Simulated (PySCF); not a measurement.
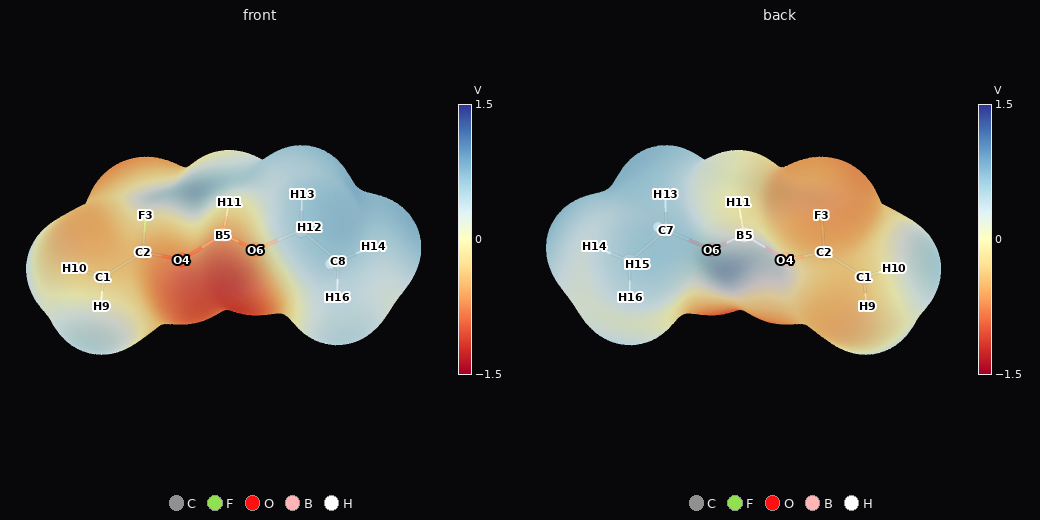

Figure 1: C₄H₈BFO₂ (SMILES C=C(F)OBOCC). The molecular electrostatic potential painted on the density surface at 0.001 e/bohr³, seen from the front and from behind; the colour scale runs from red (negative) to blue (positive).

Geometry: GFN2-xTB.

Level of theory: PBE0/pcSseg-1, SCF density, gas phase, non-relativistic (PySCF).

| atom | x (Å) | y (Å) | z (Å) |
| --- | --- | --- | --- |
| C | -3.8140 | -0.0829 | 0.2800 |
| C | -2.5953 | 0.4150 | 0.4028 |
| F | -2.4414 | 1.7106 | 0.7802 |
| O | -1.4676 | -0.2413 | 0.1878 |
| B | -0.1884 | 0.2290 | 0.3251 |
| O | 0.7558 | -0.6813 | 0.0761 |
| C | 2.1391 | -0.4096 | 0.1226 |
| C | 2.7075 | -0.2626 | -1.2846 |
| H | -3.9546 | -1.1025 | -0.0170 |
| H | -4.6729 | 0.5271 | 0.4787 |
| H | 0.0531 | 1.3398 | 0.6489 |
| H | 2.6103 | -1.2566 | 0.6331 |
| H | 2.3281 | 0.5036 | 0.7009 |
| H | 3.7802 | -0.0979 | -1.2338 |
| H | 2.2413 | 0.5810 | -1.7880 |
| H | 2.5113 | -1.1625 | -1.8614 |

**Where is the surface potential most negative and most positive?**

The most negative region (about −1.2 V, or −28 kcal/mol for a unit charge) lies over O6, the most positive (about +0.8 V, or +18 kcal/mol for a unit charge) over B5 and C7. O6 is a likely acceptor of a hydrogen bond.

Cost: the PBE0/pcSseg-1 NMR shielding run behind this (16 atoms in its input) took 73 s of wall time on one thread of AMD EPYC, with a peak memory of 0.78 GiB. The host was shared with other jobs, which can slow a run.
